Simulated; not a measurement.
# Calculations on C$_{2}$H$_{6}$BNSe

**1. Relaxation**

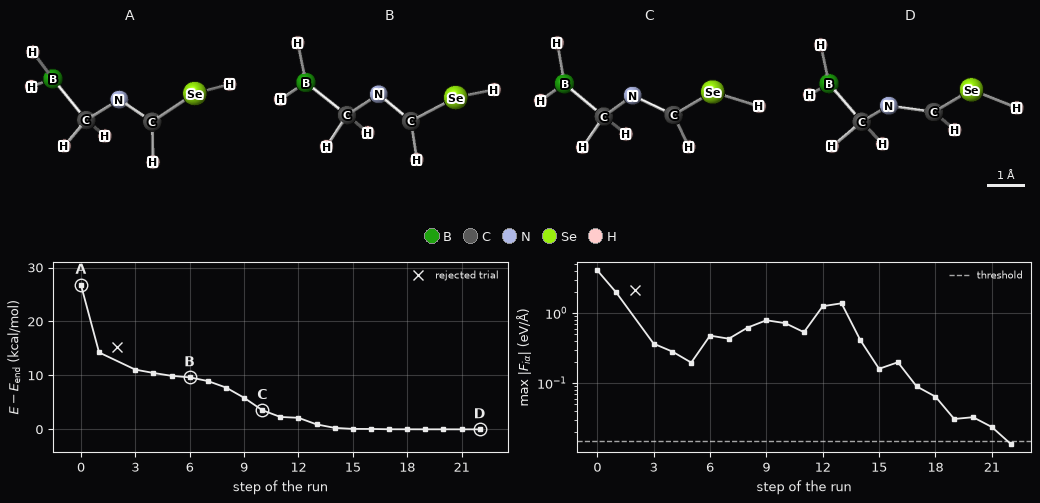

Frames of a relaxation of C2H6BNSe, marked on the history of the run. A ball-and-stick model, seen at a tilt.

The run was meant to prepare an end point of a later path (torsion) calculation, from a guessed geometry; whether the relaxed structure still is that end point isn't judged here.

These are results of RKS r2SCAN/def2-SVP, not measurements.

Input
```yaml
crystal:
  periodic: [false, false, false]
  atoms:
    - { symbol: B, position_ang: [-0.625, 1.6599, 1.1178] }
    - { symbol: C, position_ang: [-0.8313, 0.348, 0.2923] }
    - { symbol: "N", position_ang: [0.447, -0.192, 0.0029] }
    - { symbol: C, position_ang: [0.7082, -1.2821, -0.6349] }
    - { symbol: Se, position_ang: [2.4029, -1.9664, -0.9824] }
    - { symbol: H, position_ang: [0.0353, 1.7321, 2.05] }
    - { symbol: H, position_ang: [-1.5651, 2.4494, 1.137] }
    - { symbol: H, position_ang: [-1.3804, -0.3508, 0.8936] }
    - { symbol: H, position_ang: [-1.3572, 0.5771, -0.6169] }
    - { symbol: H, position_ang: [-0.22, -1.8526, -0.9726] }
    - { symbol: H, position_ang: [2.4511, -1.1795, -2.2663] }
basis:
  gaussian: { orbitals: def2-SVP }
hamiltonian:
  xc: r2scan
relax:
  f_tol: 0.015
  max_steps: 40
```

Run as
```bash
dft run input.yaml --threads 2 --pin off --max-ram 3072MiB --backend cpu --events-out ev --progress --plain --runs-dir out
```

What happens along the run?

The largest move after the best rigid fit is that of H10, 1.41 Å. By element the largest moves are H 1.41 Å, N 0.51 Å, C 0.39 Å, B 0.17 Å, Se 0.14 Å. Among the contacts that change: B1–H6 1.145 → 1.206 Å, C4–Se5 1.860 → 1.909 Å, C2–H8 1.073 → 1.120 Å, C2–H9 1.075 → 1.114 Å. Among the angles between lasting bonds that change: N3–C4–H10 113.9° → 125.0°, B1–C2–H8 108.5° → 97.7°, B1–C2–N3 108.0° → 116.8°. Among other motions, torsion angles change about C4–Se5 by about 95°, C2–N3 by about 65°. Over 21 accepted moves (22 points after the start) the energy falls by 26.8 kcal/mol. The largest force component goes from 4.1 to 0.014 eV/Å. The line search rejected the trial step at point 2 of the run, counted from 0. From step 0 to 6: H7 moves most (0.49 Å), energy −17.2 kcal/mol. From step 6 to 10: H10 moves most (0.61 Å), energy −6.07 kcal/mol. From step 10 to 22: H10 moves most (0.56 Å), energy −3.56 kcal/mol.

| step | E − E(0), kcal/mol | largest force component, eV/Å | note |
| --- | --- | --- | --- |
| 0 | 0.00 | 4.0634 |  |
| 1 | -12.53 | 1.9783 |  |
| 2 | -11.60 | 2.1276 | rejected |
| 3 | -15.72 | 0.3654 |  |
| 4 | -16.33 | 0.2817 |  |
| 5 | -16.87 | 0.1964 |  |
| 6 | -17.15 | 0.4768 |  |
| 7 | -17.83 | 0.4305 |  |
| 8 | -19.03 | 0.6205 |  |
| 9 | -20.93 | 0.7896 |  |
| 10 | -23.22 | 0.7183 |  |
| 11 | -24.49 | 0.5338 |  |
| 12 | -24.65 | 1.2534 |  |
| 13 | -25.87 | 1.3789 |  |
| 14 | -26.51 | 0.4114 |  |
| 15 | -26.71 | 0.1601 |  |
| 16 | -26.72 | 0.1986 |  |
| 17 | -26.77 | 0.0897 |  |
| 18 | -26.78 | 0.0641 |  |
| 19 | -26.78 | 0.0308 |  |
| 20 | -26.78 | 0.0326 |  |
| 21 | -26.79 | 0.0237 |  |
| 22 | -26.79 | 0.0136 |  |

**2. Relaxation**

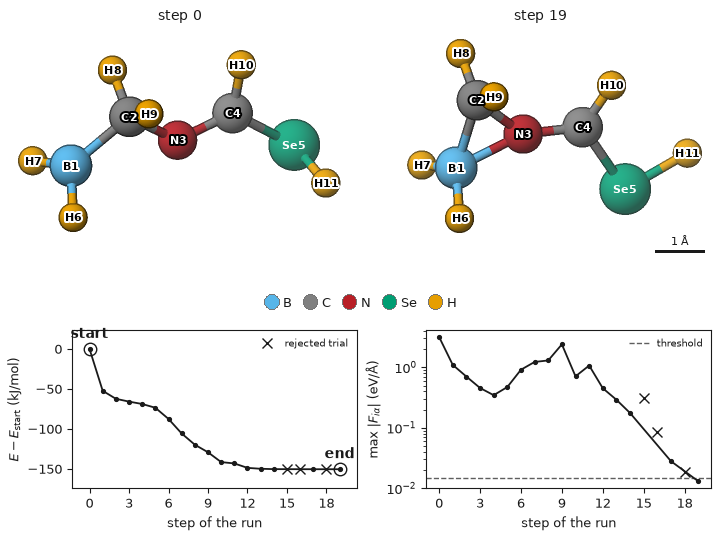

First and last geometry of a relaxation of C2H6BNSe, with the history of the run. The picture is a ball-and-stick view, seen at a tilt.

The run was meant to prepare an end point of a later path (torsion) calculation, from a guessed geometry; whether the relaxed structure still is that end point isn't judged here.

Computed with RKS r2SCAN/def2-SVP. Settings: no spin polarisation; force threshold 0.015 eV/Å; at most 40 steps.

> What do the curves and the structures tell?

It converged. Over 16 accepted moves (19 points after the start) the energy falls by 150.3 kJ/mol. The largest force component goes from 3.2 to 0.013 eV/Å. The line search rejected the trial steps at points 15, 16, 18 of the run, counted from 0. Se5 moves most after the best rigid fit: 1.15 Å. Largest moves by element: Se 1.15 Å, H 0.95 Å, B 0.66 Å, C 0.50 Å, N 0.44 Å. Among the contacts that change: B1–N3 2.413 → 1.545 Å, B1–H6 1.145 → 1.215 Å, B1–C2 1.564 → 1.608 Å, C2–N3 1.418 → 1.461 Å. New bonds form: B1–N3 (2.41 → 1.55 Å). Among the angles between lasting bonds that change: B1–C2–N3 108.0° → 60.2°, B1–C2–H9 109.4° → 123.4°, B1–C2–H8 108.5° → 120.3°. Among other motions, torsion angles change about C4–Se5 by about 95°. The run took 100 s on 2 threads of Arm Neoverse V1, with other jobs on the host, peak memory 0.19 GiB.

**3. Path**

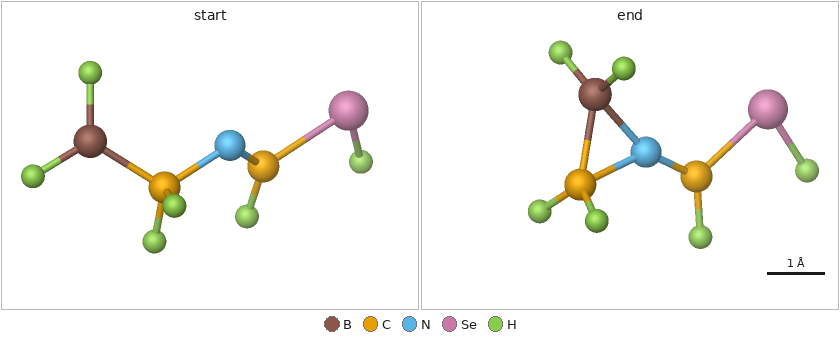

The two relaxed end points of a path for C$_{2}$H$_{6}$BNSe. Style: ball-and-stick. Shown at a tilt.

Method: RKS r2SCAN/def2-SVP.

The input:
```yaml
crystal:
  periodic: [false, false, false]
  atoms:
    - { symbol: B, position_ang: [-0.780849, 1.619645, 1.159868] }
    - { symbol: C, position_ang: [-0.831828, 0.218574, 0.481897] }
    - { symbol: "N", position_ang: [0.410082, -0.505651, 0.392093] }
    - { symbol: C, position_ang: [0.792653, -0.918247, -0.738538] }
    - { symbol: Se, position_ang: [2.455832, -1.840461, -0.909538] }
    - { symbol: H, position_ang: [0.191369, 1.994952, 1.76713] }
    - { symbol: H, position_ang: [-1.781257, 2.298256, 1.130139] }
    - { symbol: H, position_ang: [-1.487328, -0.288813, 1.235648] }
    - { symbol: H, position_ang: [-1.437088, 0.211143, -0.452817] }
    - { symbol: H, position_ang: [0.231459, -0.787679, -1.688563] }
    - { symbol: H, position_ang: [2.302455, -2.058619, -2.356818] }
basis:
  gaussian: { orbitals: def2-SVP }
hamiltonian:
  xc: r2scan
neb:
  order_check: false
  images: 7
  f_tol: 0.03
  max_iterations: 60
  initial_path: idpp
  final_atoms:
    - { symbol: B, position_ang: [-0.26449831, 1.15968482, 1.07029819] }
    - { symbol: C, position_ang: [-1.42802339, 0.41072993, 0.25212958] }
    - { symbol: "N", position_ang: [-0.0383371, -0.00778686, 0.08376986] }
    - { symbol: C, position_ang: [0.58553511, -0.80477968, -0.67728217] }
    - { symbol: Se, position_ang: [2.47274169, -0.91798822, -0.62565811] }
    - { symbol: H, position_ang: [0.1754188, 2.21629589, 0.66393528] }
    - { symbol: H, position_ang: [-0.10377294, 0.85586737, 2.23495186] }
    - { symbol: H, position_ang: [-2.04184816, -0.35782132, 0.74087337] }
    - { symbol: H, position_ang: [-1.86835557, 0.8083333, -0.67232793] }
    - { symbol: H, position_ang: [0.05580329, -1.45299696, -1.39352027] }
    - { symbol: H, position_ang: [2.52083657, -1.96643826, -1.65666865] }
```

Run as
```bash
dft run input.yaml --threads 2 --pin off --max-ram 3072MiB --backend cpu --events-out ev --progress --plain --runs-dir out
```

**Predict the minimum-energy path and its barrier.**

The energy climbs by 14.6 kJ/mol to image 4 and then falls by 48.7 kJ/mol, so the end point sits at −34.1 kJ/mol. Forming: B1–N3 (2.55 → 2.39 at the top → 1.55 Å). The band converged in 15 iterations. The largest component of the band force went from 1.4 to 0.024 eV/Å. The climbing image converged on the top of the path. Its vibrational analysis gives one imaginary mode (232i cm⁻¹), as a transition state must have.

Energies of the converged images:

```
image  path (Å)  E (kJ/mol)
    0      0.00         0.0
    1      0.58         1.0
    2      1.15         2.8
    3      1.73         9.7
    4      2.31        14.6
    5      2.97         9.1
    6      3.62        -6.2
    7      4.28       -29.0
    8      4.94       -34.1
```

The geometry at the top of the path:

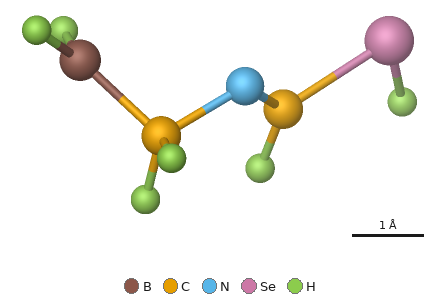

The run took 8.4 min on 2 threads of Arm Neoverse V1, on a shared host, peak memory 0.18 GiB.
